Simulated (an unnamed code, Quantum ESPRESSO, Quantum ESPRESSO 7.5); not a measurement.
# Conductance against width: a Si chain with one bond drawn out

How fast does transmission decay with width? The series: a Si chain with one bond drawn out.

Main program and level: Quantum ESPRESSO 7.5; plane-wave DFT, PBE, GBRV ultrasoft pseudopotentials (cross-check by the unnamed code with PAW datasets).

**1. The structure**

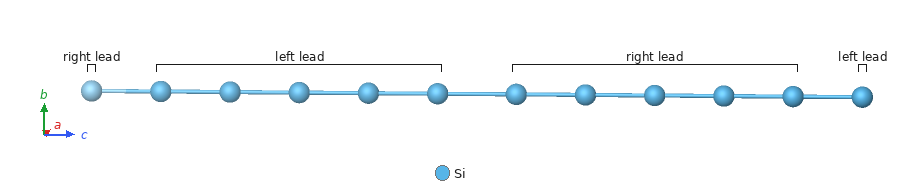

The cell as given, from the side, with the c axis across the page (silicon blue). Some periodic images of atoms are drawn too.

The cell holds 10 atoms: 10 Si. Cell: a = 7.500 Å, b = 7.500 Å, c = 22.300 Å, α = 90.0°, β = 90.0°, γ = 90.0°. Regions: left lead, 5 atoms (5 Si); right lead, 5 atoms (5 Si). Vacuum lies along a and b. The structure is stacked along c, and the current runs across the ab planes.

**2. SCF with pw.x, 0.3 Å**

One periodic cell holds a stretch of lead, the junction and more lead; the atoms stay as built.

The input, j0.scf.in:

```
&control
  prefix = 'j0.scf'
  outdir = './out'
  pseudo_dir = './pseudo'
  calculation = 'scf'
  tprnfor = .true.
/
&system
  ibrav = 0
  nat = 10
  ntyp = 1
  ecutwfc = 34
  ecutrho = 170
  occupations = 'smearing'
  smearing = 'mv'
  degauss = 0.01
/
&electrons
  conv_thr = 1e-07
  mixing_beta = 0.25
  electron_maxstep = 120
  mixing_mode = 'local-TF'
/
ATOMIC_SPECIES
  Si  28.0850  si_pbe_v1.uspp.F.UPF
CELL_PARAMETERS angstrom
  7.50000000000000 0.00000000000000 0.00000000000000
  0.00000000000000 7.50000000000000 0.00000000000000
  0.00000000000000 0.00000000000000 22.30000000000000
ATOMIC_POSITIONS crystal
  Si  0.500000000000 0.500000000000 0.000000000000
  Si  0.500000000000 0.500000000000 0.098654708520
  Si  0.500000000000 0.500000000000 0.197309417040
  Si  0.500000000000 0.500000000000 0.295964125561
  Si  0.500000000000 0.500000000000 0.394618834081
  Si  0.500000000000 0.500000000000 0.506726457399
  Si  0.500000000000 0.500000000000 0.605381165919
  Si  0.500000000000 0.500000000000 0.704035874439
  Si  0.500000000000 0.500000000000 0.802690582960
  Si  0.500000000000 0.500000000000 0.901345291480
K_POINTS automatic
  1 1 3 0 0 0
```

Started as:

```bash
$ OMP_NUM_THREADS=1 mpirun -n 4 pw.x -nk 1 -in j0.scf.in > j0.scf.out
```

The log of the run:

```text
Program PWSCF v.7.5 starts
[citation notice left out]

     Parallel version (MPI & OpenMP), running on       4 processor cores
     Number of MPI processes:                 4
     Threads/MPI process:                     1

     MPI processes distributed on     1 nodes
[...]
Current dimensions of program PWSCF are:
     Max number of different atomic species (ntypx) = 10
     Max number of k-points (npk) =  40000
     Max angular momentum in pseudopotentials (lmaxx) =  4
     Message from routine setup:
     using ibrav=0 with symmetry is DISCOURAGED, use correct ibrav instead

     R & G space division:  proc/nbgrp/npool/nimage =       4
     Subspace diagonalization in iterative solution of the eigenvalue problem:
     a serial algorithm will be used

     Parallelization info
     --------------------
     sticks:   dense  smooth     PW     G-vecs:    dense   smooth      PW
     Min         677     544    138                79239    56644    7278
     Max         678     545    139                79256    56653    7287
     Sum        2709    2177    553               316979   226589   29127

     Using Slab Decomposition

     bravais-lattice index     =            0
     lattice parameter (alat)  =      14.1729  a.u.
     unit-cell volume          =    8464.9421 (a.u.)^3
     number of atoms/cell      =           10
     number of atomic types    =            1
     number of electrons       =        40.00
     number of Kohn-Sham states=           24
     kinetic-energy cutoff     =      34.0000  Ry
     charge density cutoff     =     170.0000  Ry
     scf convergence threshold =      1.0E-07
     mixing beta               =       0.2500
     number of iterations used =            8  local-TF  mixing
     Exchange-correlation= SLA  PW   PBE  PBE
                           (   1   4   3   4   0   0   0)

     celldm(1)=  14.172946  celldm(2)=   0.000000  celldm(3)=   0.000000
     celldm(4)=   0.000000  celldm(5)=   0.000000  celldm(6)=   0.000000

     crystal axes: (cart. coord. in units of alat)
               a(1) = (   1.000000   0.000000   0.000000 )
               a(2) = (   0.000000   1.000000   0.000000 )
               a(3) = (   0.000000   0.000000   2.973333 )

     reciprocal axes: (cart. coord. in units 2 pi/alat)
               b(1) = (  1.000000  0.000000  0.000000 )
               b(2) = (  0.000000  1.000000  0.000000 )
               b(3) = (  0.000000  0.000000  0.336323 )

     PseudoPot. # 1 for Si read from file:
     ./pseudo/si_pbe_v1.uspp.F.UPF
     Pseudo is Ultrasoft + core correction, Zval =  4.0
     Generated by new atomic code, or converted to UPF format
     Using radial grid of  899 points,  6 beta functions with:
                l(1) =   0
                l(2) =   0
                l(3) =   1
                l(4) =   1
                l(5) =   2
                l(6) =   2
     Q(r) pseudized with  8 coefficients,  rinner =    0.900   0.900   0.900
                                                       0.900   0.900

     atomic species   valence    mass     pseudopotential
     Si                4.00    28.08500     Si( 1.00)

      8 Sym. Ops. (no inversion) found

   Cartesian axes

     site n.     atom                  positions (alat units)
         1        Si     tau(   1) = (   0.5000000   0.5000000   0.0000000  )
         2        Si     tau(   2) = (   0.5000000   0.5000000   0.2933333  )
         3        Si     tau(   3) = (   0.5000000   0.5000000   0.5866667  )
         4        Si     tau(   4) = (   0.5000000   0.5000000   0.8800000  )
         5        Si     tau(   5) = (   0.5000000   0.5000000   1.1733333  )
         6        Si     tau(   6) = (   0.5000000   0.5000000   1.5066667  )
         7        Si     tau(   7) = (   0.5000000   0.5000000   1.8000000  )
         8        Si     tau(   8) = (   0.5000000   0.5000000   2.0933333  )
         9        Si     tau(   9) = (   0.5000000   0.5000000   2.3866667  )
        10        Si     tau(  10) = (   0.5000000   0.5000000   2.6800000  )

     number of k points=     2  Marzari-Vanderbilt smearing, width (Ry)=  0.0100
                       cart. coord. in units 2pi/alat
        k(    1) = (   0.0000000   0.0000000   0.0000000), wk =   0.6666667
        k(    2) = (   0.0000000   0.0000000   0.1121076), wk =   1.3333333

     Dense  grid:   316979 G-vectors     FFT dimensions: (  60,  60, 180)

     Smooth grid:   226589 G-vectors     FFT dimensions: (  54,  54, 160)

     Estimated max dynamical RAM per process >     331.58 MB

     Estimated total dynamical RAM >       1.30 GB

     Initial potential from superposition of free atoms

     starting charge      39.9933, renormalised to      40.0000

     negative rho (up, down):  1.820E-05 0.000E+00
     Starting wfcs are   40 randomized atomic wfcs

     total cpu time spent up to now is        0.8 secs

     per-process dynamical memory:    71.1 Mb

     Self-consistent Calculation

     iteration #  1     ecut=    34.00 Ry     beta= 0.25
     Davidson diagonalization with overlap
     ethr =  1.00E-02,  avg # of iterations =  2.0

     Threshold (ethr) on eigenvalues was too large:
     Diagonalizing with lowered threshold

     Davidson diagonalization with overlap
     ethr =  7.78E-04,  avg # of iterations =  1.0

     negative rho (up, down):  3.012E-07 0.000E+00

     total cpu time spent up to now is        3.2 secs

     total energy              =     -94.51734176 Ry
     estimated scf accuracy    <       0.33998863 Ry

     iteration #  2     ecut=    34.00 Ry     beta= 0.25
[...]
total energy              =     -94.43222393 Ry
     estimated scf accuracy    <       0.22508156 Ry

     iteration #  3     ecut=    34.00 Ry     beta= 0.25
[...]
total energy              =     -94.45821367 Ry
     estimated scf accuracy    <       0.04295471 Ry

     iteration #  4     ecut=    34.00 Ry     beta= 0.25
[...]
total energy              =     -94.45192571 Ry
     estimated scf accuracy    <       0.02815157 Ry

     iteration #  5     ecut=    34.00 Ry     beta= 0.25
[...]
total energy              =     -94.45074494 Ry
     estimated scf accuracy    <       0.01653156 Ry

     iteration #  6     ecut=    34.00 Ry     beta= 0.25
[...]
total energy              =     -94.45235436 Ry
     estimated scf accuracy    <       0.00321140 Ry

     iteration #  7     ecut=    34.00 Ry     beta= 0.25
[...]
negative rho (up, down):  1.684E-05 0.000E+00

[...]
total energy              =     -94.45115759 Ry
     estimated scf accuracy    <       0.00373785 Ry

     iteration #  8     ecut=    34.00 Ry     beta= 0.25
[...]
negative rho (up, down):  1.007E-06 0.000E+00

[...]
total energy              =     -94.45173186 Ry
     estimated scf accuracy    <       0.00075452 Ry

     iteration #  9     ecut=    34.00 Ry     beta= 0.25
[...]
negative rho (up, down):  6.535E-06 0.000E+00

[...]
total energy              =     -94.45192764 Ry
     estimated scf accuracy    <       0.00042146 Ry

     iteration # 10     ecut=    34.00 Ry     beta= 0.25
[...]
negative rho (up, down):  2.629E-06 0.000E+00

[...]
total energy              =     -94.45194647 Ry
     estimated scf accuracy    <       0.00035911 Ry

     iteration # 11     ecut=    34.00 Ry     beta= 0.25
[...]
negative rho (up, down):  3.080E-06 0.000E+00

[...]
total energy              =     -94.45194420 Ry
     estimated scf accuracy    <       0.00011488 Ry

     iteration # 12     ecut=    34.00 Ry     beta= 0.25
[...]
negative rho (up, down):  7.253E-06 0.000E+00

[...]
total energy              =     -94.45195894 Ry
     estimated scf accuracy    <       0.00002671 Ry

     iteration # 13     ecut=    34.00 Ry     beta= 0.25
[...]
negative rho (up, down):  6.790E-05 0.000E+00

[...]
total energy              =     -94.45196566 Ry
     estimated scf accuracy    <       0.00000543 Ry

     iteration # 14     ecut=    34.00 Ry     beta= 0.25
[...]
negative rho (up, down):  6.944E-05 0.000E+00

[...]
total energy              =     -94.45196804 Ry
     estimated scf accuracy    <       0.00000213 Ry

     iteration # 15     ecut=    34.00 Ry     beta= 0.25
[...]
negative rho (up, down):  6.139E-05 0.000E+00

[...]
total energy              =     -94.45196793 Ry
     estimated scf accuracy    <       0.00000193 Ry

     iteration # 16     ecut=    34.00 Ry     beta= 0.25
[...]
negative rho (up, down):  6.144E-05 0.000E+00

[...]
total energy              =     -94.45196775 Ry
     estimated scf accuracy    <       0.00000071 Ry

     iteration # 17     ecut=    34.00 Ry     beta= 0.25
[...]
negative rho (up, down):  5.827E-05 0.000E+00

[...]
total energy              =     -94.45196787 Ry
     estimated scf accuracy    <       0.00000094 Ry

     iteration # 18     ecut=    34.00 Ry     beta= 0.25
[...]
negative rho (up, down):  5.487E-05 0.000E+00

[...]
End of self-consistent calculation

          k = 0.0000 0.0000 0.0000 ( 28303 PWs)   bands (ev):

   -12.6912 -12.4400 -12.2422 -11.5556 -11.3850 -10.1997  -9.9674  -8.3516
    -8.1098  -6.6612  -4.6208  -4.6208  -4.4993  -4.3720  -4.3720  -4.2405
    -4.2405  -3.5213  -3.5213  -3.4273  -3.4273  -2.6592  -2.3302  -2.1965

          k = 0.0000 0.0000 0.1121 ( 28366 PWs)   bands (ev):

   -12.6793 -12.4975 -12.1256 -11.7907 -11.0833 -10.5904  -9.5239  -8.8734
    -7.5753  -6.9344  -4.6041  -4.6041  -4.4533  -4.4533  -4.1898  -4.0934
    -4.0934  -3.8000  -3.8000  -3.3695  -3.0867  -3.0867  -2.6144  -2.6144

     the Fermi energy is    -3.3402 ev

!    total energy              =     -94.45196800 Ry
     estimated scf accuracy    <       0.00000002 Ry
     smearing contrib. (-TS)   =      -0.00017140 Ry
     internal energy E=F+TS    =     -94.45179660 Ry

     The total energy is F=E-TS. E is the sum of the following terms:
     one-electron contribution =     -83.94233395 Ry
     hartree contribution      =      46.67208492 Ry
     xc contribution           =     -41.14494261 Ry
     ewald contribution        =     -16.03660496 Ry

     convergence has been achieved in  18 iterations

     negative rho (up, down):  5.487E-05 0.000E+00

     Forces acting on atoms (cartesian axes, Ry/au):

     atom    1 type  1   force =     0.00000000    0.00000000    0.00569918
     atom    2 type  1   force =     0.00000000    0.00000000   -0.00324719
     atom    3 type  1   force =     0.00000000    0.00000000   -0.00823052
     atom    4 type  1   force =     0.00000000    0.00000000    0.00020536
     atom    5 type  1   force =     0.00000000    0.00000000    0.03756250
     atom    6 type  1   force =     0.00000000    0.00000000   -0.03755774
     atom    7 type  1   force =     0.00000000    0.00000000   -0.00019349
     atom    8 type  1   force =     0.00000000    0.00000000    0.00821519
     atom    9 type  1   force =     0.00000000    0.00000000    0.00323815
     atom   10 type  1   force =     0.00000000    0.00000000   -0.00569143

     Total force =     0.055161     Total SCF correction =     0.000101

[...]
=------------------------------------------------------------------------------=
   JOB DONE.
=------------------------------------------------------------------------------=
```

Elapsed: 27 s, on 4 MPI ranks of Arm Neoverse V2, shared host; peak memory 1.4 GiB; 1.8 min of CPU time.

This step gave:

| Property | Result |
| --- | --- |
| free energy | -1285.0845 eV |
| Fermi energy | -3.340 eV |

The run needed 18 iterations to bring the estimated error under 1e-07 Ry; the largest force on any atom, held or free, is 0.97 eV/Å.

(Part 1 of 4 ends here.)

[Logs are printed without paths, hosts, clocks, repeated set-up lines and the standing remarks that a program may print on its own settings, such as how far it seeks lower states.]

[Hosts, paths, dates, database ids (printed as entryN), source tags and the programs' standing remarks are cut or masked in the printed files.]

[Maps of the electrostatic potential energy from the unnamed code leave out the sawtooth potential of an applied field or a dipole correction, so their vacuum need not be flat; planar profiles and work functions include it.]
